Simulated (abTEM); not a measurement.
# Monolayer SnSe₂: contrast against defocus

Monolayer SnSe₂, with a = 3.864 Å in the plane. Simulated picture (abTEM, multislice) for a parallel beam of 60 keV electrons through the single layer, with a spherical aberration of 2.0 µm and a 35 mrad aperture. Underfocus counts as positive. On the right, the intensity at the marked columns in five pictures at separate settings of the focus.

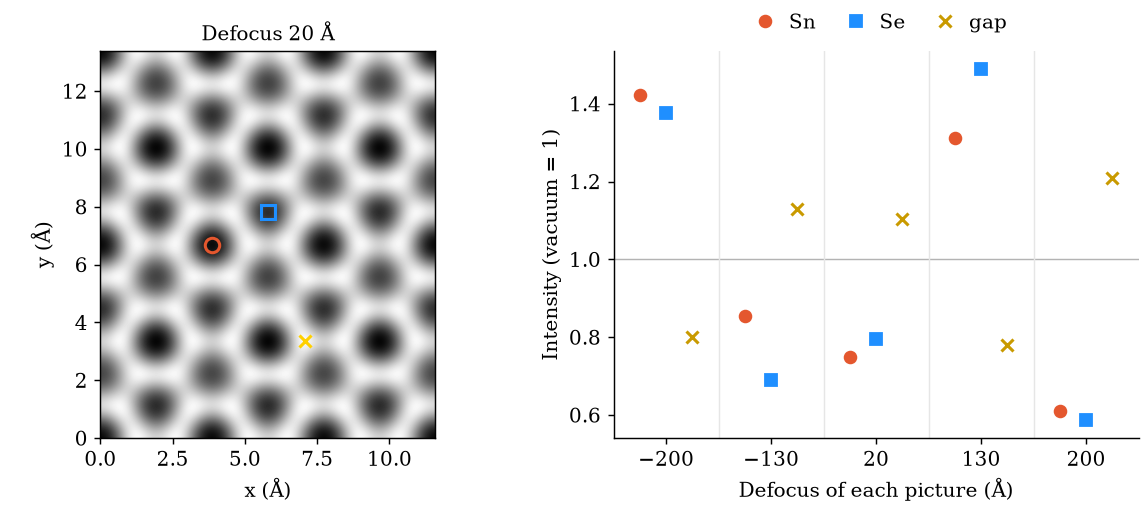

The Se column is dark at a defocus of 200 Å (0.59 of the vacuum level) and bright at 130 Å (1.49). Whether atoms look dark or bright is a matter of focus, which is why such pictures are read beside a simulation. In the picture shown, the darkest of these places is the Sn column (0.75) and the brightest the gap (1.10).

The run (abTEM, HRTEM image, SnSe2) took 8.1 s on 1 thread of Arm Neoverse N1, shared host.
